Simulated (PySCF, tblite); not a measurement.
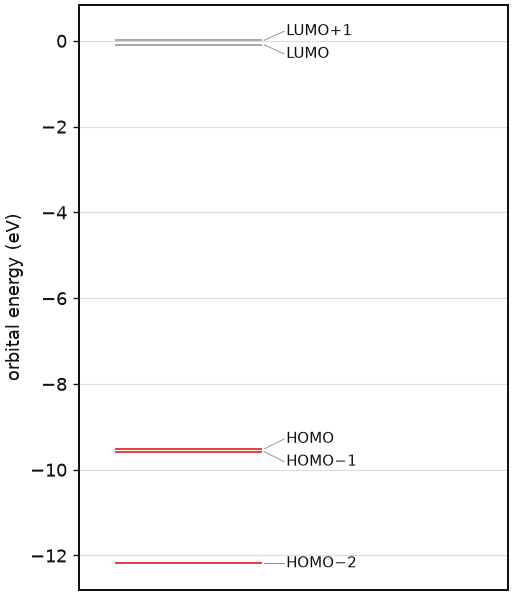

Kohn-Sham orbital energies near the frontier, CAM-B3LYP/def2-SVPD with PySCF 2.14.0, at a GFN2-xTB geometry (a minimum by its frequencies), isolated molecule; empty levels in grey, levels within 0.03 eV side by side.

Which molecule has this level scheme?
A. C₄H₃AlF₂, SMILES C=CC#[C][Al]([F])[F], singlet
B. C₄HAlF₂, SMILES C#CC#[C][Al]([F])[F], singlet
C. C₄H₅AlF₂, SMILES CCC#[C][Al]([F])[F], singlet

Answer. C. HOMO −9.52 eV, LUMO −0.10 eV, separation 9.42 eV.

Caveats: the tight-binding geometry is rougher than a DFT one and adds to the error; empty levels above zero depend strongly on the basis.
